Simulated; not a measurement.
# CH5FO2Si (SMILES C[Si](O)(O)F): what the fields show

```xyz
10

C    -1.0070    0.4469   -0.8407
Si    0.3475    0.0219    0.3281
O    -0.3174   -0.4192    1.7442
O     1.3307   -1.1874   -0.1682
F     1.2745    1.3136    0.5176
H    -1.6436    1.2289   -0.4214
H    -1.6271   -0.4290   -1.0407
H    -0.6050    0.8078   -1.7899
H     0.2388   -0.8773    2.3760
H     2.0918   -0.9572   -0.7020
```

Geometry: PBE0-D4/def2-TZVP.

Theory: RKS PBE0-D4/def2-TZVPP.

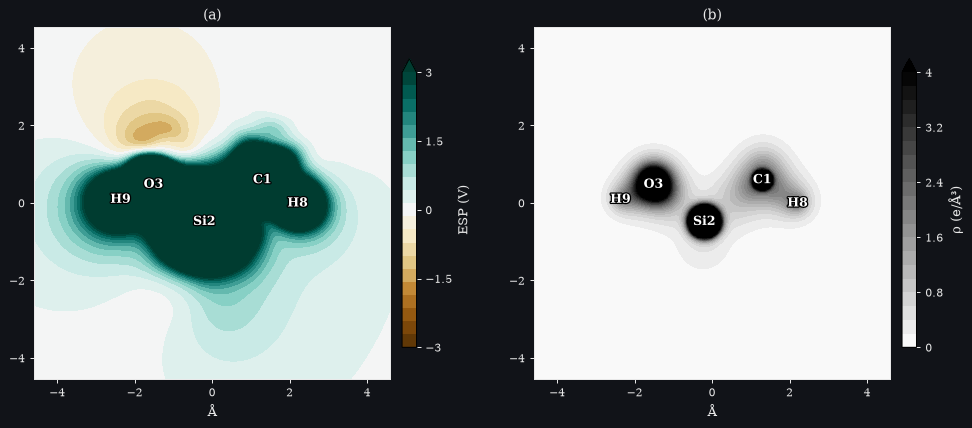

Figure 1. (a) electrostatic potential; (b) total electron density on the plane of atoms Si2, C1 and H8.

**Interpret the plot.**

Atoms in the plane: C, Si, O and H.
Si–O (1.63 Å): ρ at the midpoint is about 1.2 e/Å³.
C–Si (1.84 Å): ρ at the midpoint is about 1.1 e/Å³.
O–H (0.96 Å): ρ at the midpoint is about 3.8 e/Å³.
C–H (1.09 Å): ρ is about 1.9 e/Å³ halfway.
In this plane, outside the dense part of the molecule, the potential is most negative (−1.5 V) near O3.

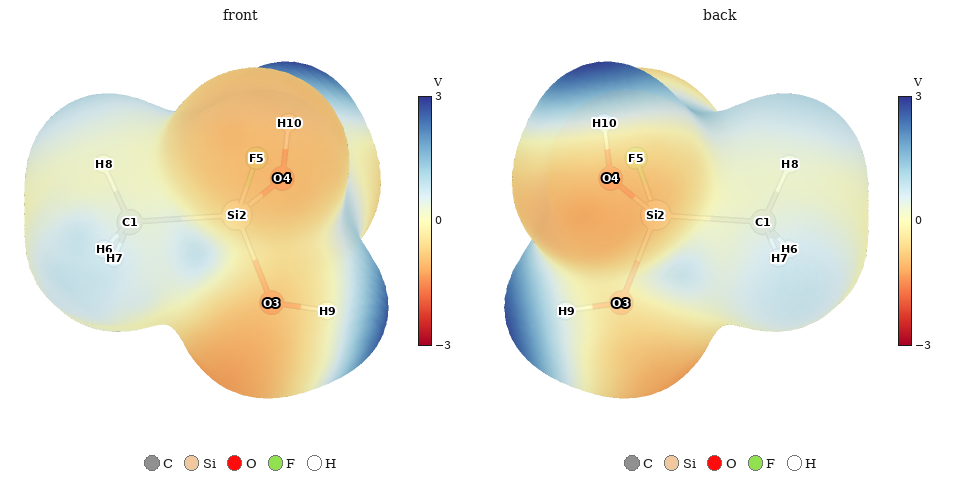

Figure 2. The molecular electrostatic potential painted on the density surface at 0.002 e/bohr³, seen from the front and from behind; red is negative and blue positive.

**Describe the electrostatic potential map.**

The most negative region (about −1.3 V) lies over O3 and O4, the most positive (about +2.7 V) over H9 and H10.

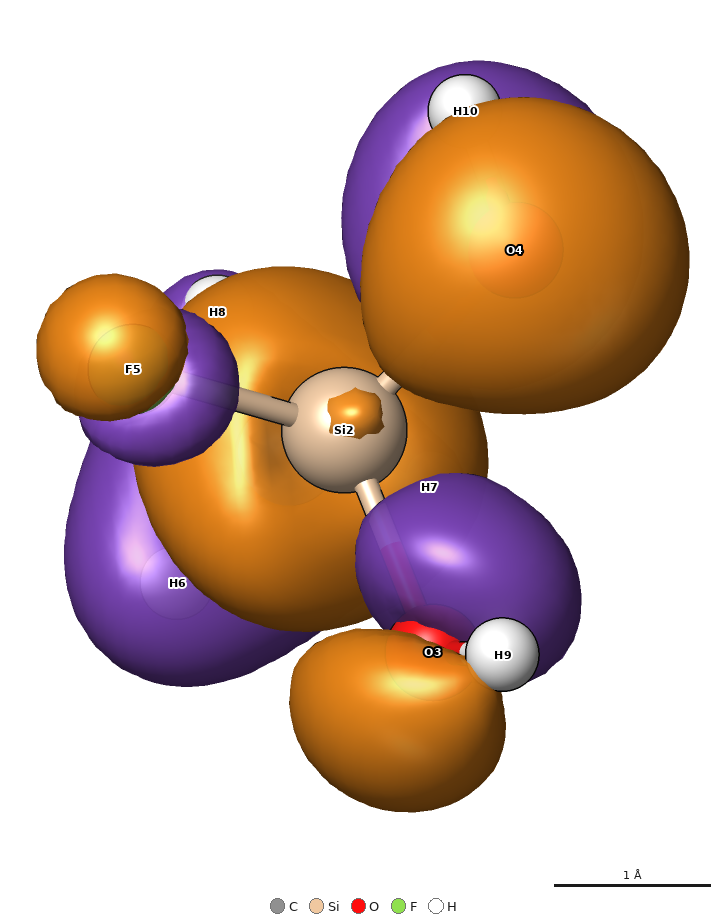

Figure 3. The HOMO at ±0.08 Å⁻³ᐟ² (orange and purple are the two phases), seen at an oblique angle.

**Describe this orbital and give its energy.**

By Hirshfeld shares it lies mainly on O4 (about 35 %), C1 (about 25 %), Si2 (about 15 %) and O3 (about 10 %). Its energy is −9.18 eV.

Time and hardware: the PBE0-D4/def2-TZVPP single point behind this (10 atoms in its input) took 6.5 s on 2 threads of AMD EPYC 7R13. The command was `dft run in.yaml --threads 2 --pin off --events-out ev --progress --plain --max-ram 22528MiB --backend cpu`. The host was shared with other jobs. The program was a development build.
